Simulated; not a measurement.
## Screened interactions in TaTl2Cl6 (started from the K2PtCl6 type) (Fm-3m)

Aim: U, U′ and J for the Ta t2g shell of TaTl2Cl6 (started from the K2PtCl6 type) (Fm-3m).

Program: an electronic-structure code. Level of theory: non-magnetic PBE, then constrained RPA, plane waves, PAW. Results are calculated unless marked as measured.

The structure was built from a prototype and need not be the compound's stable phase.

## 1. The structure

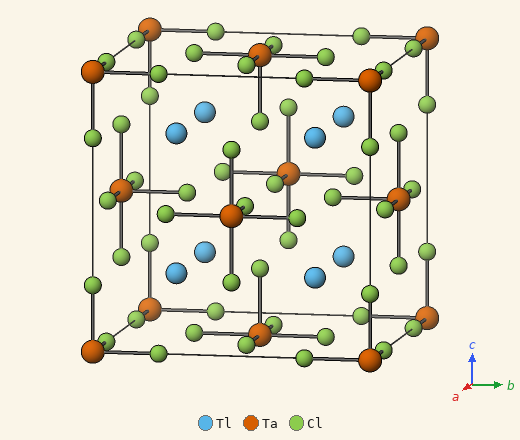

The starting structure, seen slightly off an axis (thallium blue, tantalum orange, chlorine green). This picture shows the conventional cell, with its axes. Some periodic images of atoms are drawn too.

Structure file:

```cif
data_structure
_symmetry_space_group_name_H-M 'Fm-3m'
_symmetry_Int_Tables_number 225
_cell_length_a 10.1609
_cell_length_b 10.1609
_cell_length_c 10.1609
_cell_angle_alpha 90.000
_cell_angle_beta 90.000
_cell_angle_gamma 90.000
_cell_volume 1049.04
loop_
_atom_site_label
_atom_site_type_symbol
_atom_site_symmetry_multiplicity
_atom_site_Wyckoff_symbol
_atom_site_fract_x
_atom_site_fract_y
_atom_site_fract_z
_atom_site_occupancy
Tl1 Tl 8 c 0.75000 0.25000 0.75000 1
Ta1 Ta 4 a 0.00000 0.00000 0.00000 1
Cl1 Cl 24 e 0.73717 0.50000 0.00000 1
```

The structure was relaxed with PBE. The structure type comes from a generator and need not be one that this composition takes. The structure was generated from a model, not taken from a measurement. The runs that relaxed it are not among those shown. The program's search for lower electronic states was switched off, so nothing shows that the state found is the lowest. Spin-orbit coupling is left out unless a step names it. The default PAW set here is soft_2. Its files were made with PBE.

## 2. PBE bands and orbital weights

This step: DFT, PBE, plane waves, PAW.

input.yaml

```yaml
crystal:
  lattice:
    - [5.08043442, 0.0, 5.08043442]
    - [5.08043442, 5.08043442, 0.0]
    - [0.0, 5.08043442, 5.08043442]
  atoms:
    - { symbol: Tl, position: [0.25, 0.25, 0.25] }
    - { symbol: Tl, position: [0.75, 0.75, 0.75] }
    - { symbol: Ta, position: [0.0, 0.0, 0.0] }
    - { symbol: Cl, position: [0.237167005, 0.237167005, 0.762832995] }
    - { symbol: Cl, position: [0.762832995, 0.762832995, 0.237167005] }
    - { symbol: Cl, position: [0.237167005, 0.762832995, 0.237167005] }
    - { symbol: Cl, position: [0.762832995, 0.237167005, 0.762832995] }
    - { symbol: Cl, position: [0.762832995, 0.237167005, 0.237167005] }
    - { symbol: Cl, position: [0.237167005, 0.762832995, 0.762832995] }
kpoints:
  mp_grid: { grid: [4, 4, 4] }
  band_path:
    path:
      - [[0.0, 0.0, 0.0], [0.5, 0.0, 0.5], [0.625, 0.25, 0.625]]
      - [[0.375, 0.375, 0.75], [0.0, 0.0, 0.0], [0.5, 0.5, 0.5], [0.5, 0.25, 0.75], [0.5, 0.0, 0.5]]
    npoints: 10
hamiltonian:
  xc: pbe
scf:
  occupations: { method: gaussian, width: 0.08 }
  n_extra_bands: 19
  max_iter: 150
  lower_state_search: "off"
output:
  eigenvalues: true
  forces: true
  stress: true
  fatbands: true
  write_density: true
  write_potential: true
  elf: true
  volumetric_format: npy
```

The run is started by

```bash
> dft run input.yaml --threads 4 --pin off --max-ram 14745MiB --backend cpu --events-out ev --progress --plain --runs-dir out
```

Numbers of over 12 decimals in the logs are rounded to 6 here.

What it wrote:

```text
scf.n_extra_bands = 19 over 41 filled bands (N_el = 81.0): the run solves 60 bands
Engine: dft, aarch64-unknown-linux-gnu
Pseudopotentials: kind: paw
Pseudopotential: Tl, paw, valence charge 13, recommended cutoff 420 eV (normal), Tl.paw
Pseudopotential: Ta, paw, valence charge 13, recommended cutoff 420 eV (normal), Ta.paw
Pseudopotential: Cl, paw, valence charge 7, recommended cutoff 420 eV (normal), Cl.paw
Functional definition: PBE
  parameter kappa = 0.804
  parameter beta = 0.066725
  exchange = pbe_x(kappa = kappa, mu = beta*pi^2/3)
  correlation = pbe_c(beta = beta)
Crystal: 9 atoms, lattice volume = 262.260 Å³
Basis set: ecut = 420 eV, 5065 PW (Γ), exchange–correlation on 100×100×100 points (8 copies of the dense FFT grid, shifted against one another)
Bands: 60, of which v1, the nominal top of the filled ones, is band 41 counted from 1 (40 counted from 0)
Symmetry: 48 space group operations
Space group: Fm-3m (ITA 225), of the structure as read, at distance tolerance 6.4e-5 Å
k-points: 8 of 64
Non-local potential: Tl, projectors of the file, l = 0: 2, l = 1: 2, l = 2: 2, l = 3: 1
Non-local potential: Ta, projectors of the file, l = 0: 3, l = 1: 2, l = 2: 2, l = 3: 1
Non-local potential: Cl, projectors of the file, l = 0: 2, l = 1: 2, l = 2: 2
PAW form: soft (Blöchl's): semilocal exchange-correlation on the pseudo side does not see the compensation charge
PAW one-centre angular grid: Tl, 590 points (default); XC on 64 Gauss nodes
PAW one-centre angular grid: Ta, 590 points (default); XC on 64 Gauss nodes
PAW one-centre angular grid: Cl, 110 points (default); XC on 64 Gauss nodes
Initial density: superposition of atomic densities (neutral atoms: chi_scale 0, normalization atom), corrected by the library's trained network
Initial wavefunctions: pseudopotential atomic-orbital guess
Functional: x = pbe(κ = 0.804, μ = 0.219515), c = pbe(β = 0.066725)
SCF iter   1: F=—  HF=-39308.206261 eV  |F-HF|=—  |Δ(HF+E_count)|=         —  Δρ=1.56e-3  dr2=1.46e-2  ethr=1.77e-3  ⟨swp⟩=6.9  Hψ=2173  notcnv=0  defer=33
preconditioner: auto → LDOS  [insulator: Δε(μ)=0.091 eV  Ē_g=12.967 eV  σ=0.080 eV  W_gap=0.57  n_scr=58 (ndim 8)  ℏωp=19.6 eV  f_vac=0.037  D(μ)=8.14/eV (n_scr^D=58)  ε∞_Penn≈3.3  β→1.0]
SCF iter   2: F=—  HF=-39308.204324 eV  |F-HF|=—  |Δ(HF+E_count)|=   1.94e-3  Δρ=1.15e-3  dr2=1.12e-2  ethr=1.81e-5  ⟨swp⟩=2.1  Hψ=694  notcnv=0  defer=48
SCF iter   3: F=—  HF=-39308.203432 eV  |F-HF|=—  |Δ(HF+E_count)|=   8.92e-4  Δρ=9.81e-4  dr2=5.01e-3  ethr=1.39e-5  ⟨swp⟩=2.0  Hψ=550  notcnv=0  defer=48
SCF iter   4: F=—  HF=-39308.202340 eV  |F-HF|=—  |Δ(HF+E_count)|=   1.09e-3  Δρ=4.25e-4  dr2=1.06e-3  ethr=6.18e-6  ⟨swp⟩=2.1  Hψ=673  notcnv=0  defer=48
SCF iter   5: F=—  HF=-39308.202171 eV  |F-HF|=—  |Δ(HF+E_count)|=   1.69e-4  Δρ=8.80e-5  dr2=3.95e-5  ethr=1.30e-6  ⟨swp⟩=2.1  Hψ=574  notcnv=0  defer=48
SCF iter   6: F=—  HF=-39308.201997 eV  |F-HF|=—  |Δ(HF+E_count)|=   1.74e-4  Δρ=1.75e-5  dr2=8.27e-7  ethr=4.88e-8  ⟨swp⟩=2.1  Hψ=592  notcnv=0  defer=48
SCF iter   7: F=-39308.201997 eV  HF=-39308.201997 eV  |F-HF|=3.01e-9  |Δ(HF+E_count)|=   3.20e-7  Δρ=1.92e-6  dr2=1.71e-8  ethr=1.23e-10  ⟨swp⟩=16.6  Hψ=3949  notcnv=0
SCF 1 converged in 7 iterations: F = -39308.201997 eV  dr2 = 1.71e-8
  greatest PAW one-centre occupation: 0.999 electrons in one spin orbital (limit 2), on the Ta atom at site 2 (counted from 0), in its partial waves of l = 0
NSCF: frozen V_eff on 62 k-points
SCF converged after 7 iterations
Free energy (F): -39308.201997 eV
Harris-Foulkes:  -39308.201997 eV  (|F-HF|=3.01e-9)
Internal energy: -39308.175838 eV  (E = F + TS)
E sigma→0 (E₀):  -39308.188918 eV
Entropy (-TS):   -0.026159 eV (-2.907 meV/atom)
Fermi energy:    6.072240 eV
--- Per-component energies (eV) ---
  E_band       = -513.009411
  E_kinetic    = 1989.996741
  E_local      = -5186.306702  (includes V_loc(G=0)·N_el)
  E_nonlocal   = 820.205082
  E_hartree    = 1855.035633
  E_xc         = -1320.585954
  E_vxc        = -1216.416606  (∫ρ·V_xc dr)
  E_paw        = -32674.847578  (= ΣΔE_a)
  E_vpaw       = -630.564711  (= ΣTr[D̂ρ^β])
  E_aug_tail   = 0.000756  (compensation charges beyond the density's cutoff)
  E_ewald      = -4791.673816
  E_smearing   = -0.026159  (= −TS)
  E_closure    = 0.000000  (closes the sum)
  Σ components = -39308.201997   (vs F -39308.201997, Δ=0.00e0)
--- Forces (eV/Å), atoms counted from 1 ---
  atom   1  Tl    -0.00000000    -0.00000000     0.00000000
  atom   2  Tl     0.00000000     0.00000000    -0.00000000
  atom   3  Ta    -0.00000000    -0.00000000    -0.00000000
  atom   4  Cl     0.01074224     0.00000000     0.00000000
  atom   5  Cl    -0.01074224    -0.00000000     0.00000000
  atom   6  Cl    -0.00000000    -0.00000000     0.01074224
  atom   7  Cl    -0.00000000    -0.00000000    -0.01074224
  atom   8  Cl    -0.00000000     0.01074224    -0.00000000
  atom   9  Cl     0.00000000    -0.01074224     0.00000000
  max |Σ_I F_I| component: 1.50e-17 eV/Å
--- Stress (GPa, compression-positive) ---
        0.043707       0.000000      -0.000000
       -0.000000       0.043707       0.000000
        0.000000       0.000000       0.043707
  P = ⅓ Tr σ = 0.0437 GPa (0.437 kbar)
--- Band table (eV; the first three rows and the last of 8) ---
  k-point 0: bands = [... 37 lower, 2.6688, 2.6688, 2.6688, 5.8720, 5.8720, 5.8720, 9.1282, 9.1282, ... 15 higher]
  k-point 1: bands = [... 37 lower, 2.5223, 2.5223, 2.5751, 5.9926, 6.0380, 6.0380, 8.2263, 8.3711, ... 15 higher]
  k-point 2: bands = [... 37 lower, 2.3235, 2.3235, 2.4432, 6.1315, 6.2030, 6.2030, 7.4697, 7.6454, ... 15 higher]
  k-point 7: bands = [... 37 lower, 2.3110, 2.4177, 2.4177, 6.3185, 6.3185, 6.5038, 7.4076, 7.5860, ... 15 higher]
```

Wall time 13 s (4 threads of Arm Neoverse V1, shared host); peak memory 0.93 GiB; 51 s of CPU time.

In the SCF lines HF is the Harris–Foulkes energy and dr2 the Hartree energy of the density residual, in eV; the loop may stop once dr2 is under the threshold and the program's other checks hold. Hψ counts applications of the Hamiltonian.

This step gave:

* pressure: 0.04371 GPa

Electronic bands along the path, in eV, zero at the Fermi level:

| point | band 37 | band 38 | band 39 | band 40 | band 41 | band 42 | band 43 | band 44 |
| --- | --- | --- | --- | --- | --- | --- | --- | --- |
| Γ | -3.79 | -3.40 | -3.40 | -3.40 | -0.20 | -0.20 | -0.20 | 3.06 |
| X | -3.85 | -3.85 | -3.55 | -3.40 | 0.06 | 0.43 | 0.43 | 0.88 |
| U | -3.86 | -3.83 | -3.68 | -3.52 | 0.12 | 0.37 | 0.37 | 1.20 |
| jump to K | -3.86 | -3.83 | -3.68 | -3.52 | 0.12 | 0.37 | 0.37 | 1.20 |
| Γ | -3.79 | -3.40 | -3.40 | -3.40 | -0.20 | -0.20 | -0.20 | 3.06 |
| L | -3.79 | -3.75 | -3.75 | -3.63 | 0.06 | 0.13 | 0.13 | 1.40 |
| W | -3.76 | -3.76 | -3.65 | -3.65 | 0.25 | 0.25 | 0.43 | 1.34 |
| X | -3.85 | -3.85 | -3.55 | -3.40 | 0.06 | 0.43 | 0.43 | 0.88 |

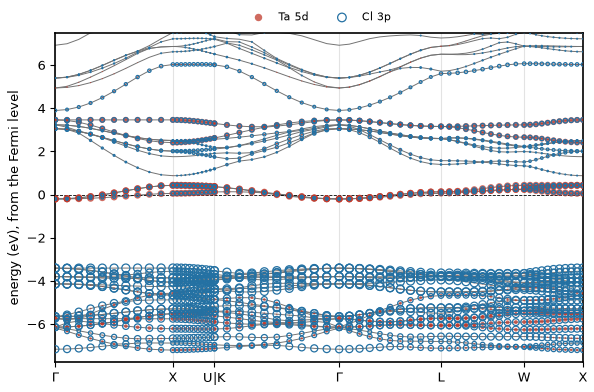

Electronic bands along the path; dots are coloured as in the legend, and their area grows with the weight.

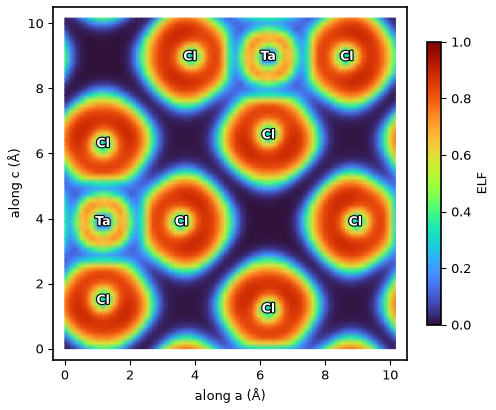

ELF in the ac plane of the conventional cell at fractional y = 0.000, with atoms of Ta and Cl within 0.2 Å of it. It is the smooth field of the valence electrons, not physical close to the nuclei. The map starts off the cell's origin, so that atoms lie inside it.

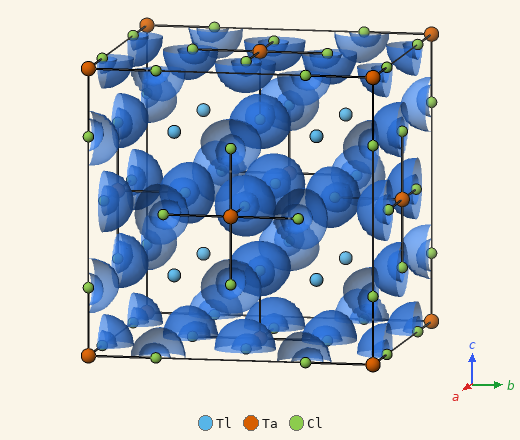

Surface of ELF = 0.81.

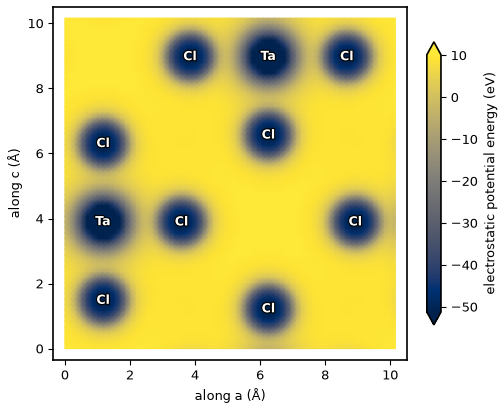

Electrostatic potential energy in the ac plane of the conventional cell at fractional y = 0.000, with atoms of Ta and Cl within 0.2 Å of it. With pseudopotentials it is smooth inside the atoms' cores, unlike the true potential. The map starts off the cell's origin, so that atoms lie inside it.

## 3. Constrained RPA: Ta t2g, bands v1 to c2, 2×2×2 mesh, medium accuracy

Constrained RPA screens the interaction with every transition except those inside the target bands, which a later many-body model would treat itself.

This step: constrained RPA on PBE, plane waves, PAW.

input.yaml, the sections that differ from step 2:

```yaml
kpoints:
  mp_grid: { grid: [4, 4, 4] }
output:
  crpa:
    kmesh: [2, 2, 2]
    target_bands: [v1, c2]
    projections: [{ species: Ta, l: d, shell: 5, orbitals: [dxz, dyz, dxy] }]
  local_orbitals:
    kmesh: [4, 4, 4]
    orbitals: [{ species: Ta, l: d, shell: 5, orbitals: [dxz, dyz, dxy] }]
    window: { bands: [v1, c2] }
    seedname: lo
# crystal, hamiltonian, scf: as in step 2
```

What it wrote:

```text
[...]
Crystal: 9 atoms, lattice volume = 262.260 Å³
Basis set: ecut = 420 eV, 5065 PW (Γ)
Bands: 60, of which v1, the nominal top of the filled ones, is band 41 counted from 1 (40 counted from 0)
[... 1 set-up line as in the run before ...]
[...]
k-points: 8 of 64
[...]
SCF iter   1: F=—  HF=-39308.206139 eV  |F-HF|=—  |Δ(HF+E_count)|=         —  Δρ=1.56e-3  dr2=1.46e-2  ethr=1.77e-3  ⟨swp⟩=6.9  Hψ=2173  notcnv=0  defer=33
[...]
SCF iter   7: F=-39308.202032 eV  HF=-39308.202032 eV  |F-HF|=3.34e-9  |Δ(HF+E_count)|=   3.20e-7  Δρ=1.95e-6  dr2=1.70e-8  ethr=1.23e-10  ⟨swp⟩=10.8  Hψ=2285  notcnv=0
SCF 1 converged in 7 iterations: F = -39308.202032 eV  dr2 = 1.70e-8
[...]
NSCF: frozen V_eff on 11 k-points
[...]
cRPA screening: q 1/8
cRPA screening: q 2/8
cRPA screening: q 6/8 (q-point 4)
SCF converged after 7 iterations
Free energy (F): -39308.202032 eV
[...]
Internal energy: -39308.175873 eV  (E = F + TS)
E sigma→0 (E₀):  -39308.188953 eV
Entropy (-TS):   -0.026159 eV (-2.907 meV/atom)
Fermi energy:    6.072243 eV
[...]
--- Band table (eV; the first three rows and the last of 8) ---
  k-point 0: bands = [... 37 lower, 2.6689, 2.6689, 2.6689, 5.8720, 5.8720, 5.8720, 9.1282, 9.1282, ... 15 higher]
  k-point 1: bands = [... 37 lower, 2.5223, 2.5223, 2.5751, 5.9926, 6.0380, 6.0380, 8.2263, 8.3711, ... 15 higher]
  k-point 2: bands = [... 37 lower, 2.3235, 2.3235, 2.4432, 6.1315, 6.2030, 6.2030, 7.4697, 7.6454, ... 15 higher]
  k-point 7: bands = [... 37 lower, 2.3110, 2.4177, 2.4177, 6.3185, 6.3185, 6.5038, 7.4076, 7.5860, ... 15 higher]
--- cRPA (band scheme, projected local orbitals): target bands 41..43 (1-based), 3 Wannier function(s), 2×2×2 mesh, 86 bands' worth read of 91 solved, ecut_chi 136.0 eV, v(q+G=0) probe_charge, pair densities all_electron ---
  bands read: the sum over 86 bands ends inside a degenerate multiplet in 1 slot, whose members it reads at an even weight; the widest, k=0: bands 86 to 87 (counted from 1) at 1/2 each
  χ-basis size per q: N_G = 941..960
  window electrons = 1.0000, filled by tetrahedron_uncorrected; constrained ε̄⁻¹(q = 0, 0) head = 0.259285; min gauge Gram eig = 0.6495
  Kanamori averages over each shell's own Wannier functions (sites counted from 0, functions from 1):
    Site 2, 5D, 3 of 5 d orbitals (Wannier functions 1, 2, 3; wannier90's mr 2, 3, 5):
      screened: U = 2.8896 eV, U' = 2.3592 eV, J = 0.2351 eV
      screened, to within: U = 5.9e-3 eV, U' = 5.9e-3 eV, J = 4.8e-4 eV
      bare: V = 9.5329 eV, V' = 8.7939 eV, J = 0.3295 eV
  Hermiticity witness max|P − P†| over intra, direct and exchange elements: 8.88e-15 eV (screened), 1.60e-26 eV (bare)
  Reality witness max|Im| over intra, direct and exchange elements: 3.25e-18 eV (screened), 1.05e-17 eV (bare)
```

Elapsed: 31 s, on 4 threads; peak memory 1.2 GiB.

This step gave:

```yaml
u: 2.890 eV
u_prime_inter_orbital: 2.359 eV
j: 0.2351 eV
bare_v: 9.533 eV
bare_j: 0.3295 eV
stated_bound_on_u: 0.005897 eV
u_over_bare_v: 0.3031
electrons_in_the_window: 1.000
head_of_the_constrained_inverse_dielectric_matrix: 0.2593
least_eigenvalue_of_the_projection_s_overlap: 0.6495
target_functions: 3
bands_in_the_sums: 86
r_m_s_miss_of_the_model_bands: 0.001154 eV
width_of_the_target_bands: 0.6320 eV
weight_of_the_projected_orbitals_in_the_window: 0.7347
```

On the Ta t2g shell, screening brings the on-site interaction from 9.5 eV down to U = 2.89 eV.

Kanamori averages over each shell's functions. Crpa shells, by row:

| site | element | shell | orbitals | U (eV) | U' (eV) | J (eV) | bare V (eV) | bare V' (eV) | bare J (eV) | bound on U (eV) |
| --- | --- | --- | --- | --- | --- | --- | --- | --- | --- | --- |
| 3 | Ta | 5D | 3 | 2.89 | 2.359 | 0.2351 | 9.533 | 8.794 | 0.3295 | 0.005897 |

Density-density elements U_iijj, eV. U matrix, by row:

| orbital | Ta3 dxz | Ta3 dyz | Ta3 dxy |
| --- | --- | --- | --- |
| Ta3 dxz | 2.89 | 2.359 | 2.359 |
| Ta3 dyz | 2.359 | 2.89 | 2.359 |
| Ta3 dxy | 2.359 | 2.359 | 2.89 |

Exchange elements U_ijji, eV. J matrix, by row:

| orbital | Ta3 dxz | Ta3 dyz | Ta3 dxy |
| --- | --- | --- | --- |
| Ta3 dxz | - | 0.235 | 0.235 |
| Ta3 dyz | 0.235 | - | 0.235 |
| Ta3 dxy | 0.235 | 0.235 | - |

Projected local orbitals of the target window. Electronic bands along the path, in eV, zero at the Fermi level; # counts the bands kept:

| point | #1 | #2 | #3 |
| --- | --- | --- | --- |
| Γ | -0.20 | -0.20 | -0.20 |
| X | 0.06 | 0.43 | 0.43 |
| U | 0.13 | 0.37 | 0.37 |
| jump to K | 0.13 | 0.37 | 0.37 |
| Γ | -0.20 | -0.20 | -0.20 |
| L | 0.06 | 0.13 | 0.13 |
| W | 0.25 | 0.25 | 0.43 |
| X | 0.06 | 0.43 | 0.43 |

The same for Kohn-Sham, solved directly:

| point | #1 | #2 | #3 |
| --- | --- | --- | --- |
| Γ | -0.20 | -0.20 | -0.20 |
| X | 0.06 | 0.43 | 0.43 |
| U | 0.12 | 0.37 | 0.37 |
| K | 0.12 | 0.37 | 0.37 |
| Γ | -0.20 | -0.20 | -0.20 |
| L | 0.06 | 0.13 | 0.13 |
| W | 0.25 | 0.25 | 0.43 |
| X | 0.06 | 0.43 | 0.43 |

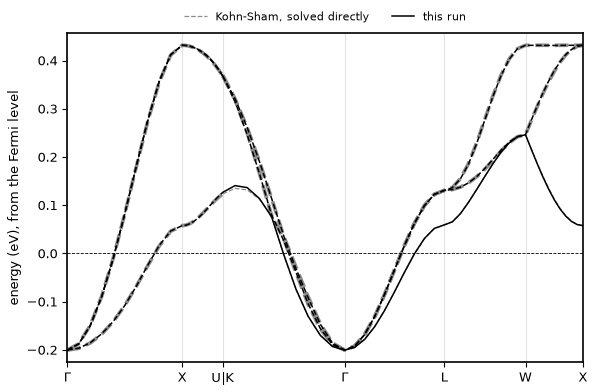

Electronic bands along the path; dashed: Kohn-Sham, solved directly.

Onsite levels, by row:

| orbital | level less Fermi level (eV) |
| --- | --- |
| Ta3 dxz | 0.1474 |
| Ta3 dyz | 0.1474 |
| Ta3 dxy | 0.1474 |

Largest distinct elements between sites. Hoppings, by row:

| from | to | cell | distance (Å) | t (eV) |
| --- | --- | --- | --- | --- |
| Ta3 dyz | Ta3 dyz | 0 0 -1 | 7.185 | -0.0649 |
| Ta3 dxy | Ta3 dxy | 0 1 -1 | 7.185 | -0.0175 |
| Ta3 dxy | Ta3 dxy | 1 -1 -1 | 10.16 | 0.0083 |
| Ta3 dxy | Ta3 dxz | -1 1 0 | 7.185 | -0.0043 |
| Ta3 dxz | Ta3 dxz | 0 2 -2 | 14.37 | -0.0025 |
| Ta3 dyz | Ta3 dyz | -1 -1 1 | 10.16 | 0.0025 |
| Ta3 dyz | Ta3 dyz | 1 1 0 | 12.44 | 0.0011 |
| Ta3 dxy | Ta3 dxy | 0 2 -2 | 14.37 | 7.00e-4 |
| Ta3 dxz | Ta3 dxz | 1 -1 2 | 16.07 | -4.00e-4 |
| Ta3 dyz | Ta3 dyz | -3 1 1 | 17.6 | -2.00e-4 |
| Ta3 dxz | Ta3 dxz | -2 2 -2 | 20.32 | 1.00e-4 |
| Ta3 dyz | Ta3 dxz | 0 0 1 | 7.185 | 0 |

## 4. Results

```yaml
ta_t2g: U 2.89 eV, U′ 2.36 eV, J 0.24 eV, bare V 9.5 eV
method: constrained RPA on non-magnetic PBE, 2×2×2 mesh, static; search for lower states off
```

For Ta t2g, screening cuts the on-site interaction from 9.53 eV to 2.89 eV (30 %), while J goes only from 0.33 eV to 0.24 eV: the monopole is screened far more than the multipoles. U − 2J differs from U′ by +0.06 eV, so the Kanamori relation holds well. U is 4.6 times the width of the target bands. The parent state is non-magnetic and the interaction static (zero frequency); U depends on the window and the orbitals, so it belongs to this model alone. The bands cross the Fermi level under this constraint, which need not be the crystal's state: magnetic order, correlation or a lattice distortion may open a gap. Spin-orbit coupling, which is strong for atoms this heavy, is left out. Coarse meshes can leave U off its limit, most where the target bands are metallic.

[Paths, hosts, dates, memory and timing lines, banners, echoed tables and standing remarks are left out of the program output.]

[Logs are printed without paths, hosts, clocks, repeated set-up lines and the standing remarks that a program may print on its own settings, such as how far it seeks lower states.]

[Runs of the session that timed out or met a known fault of the program may be left out.]

[Hosts, paths, dates, database ids (printed as entryN), source tags and the programs' standing remarks are cut or masked in the printed files.]
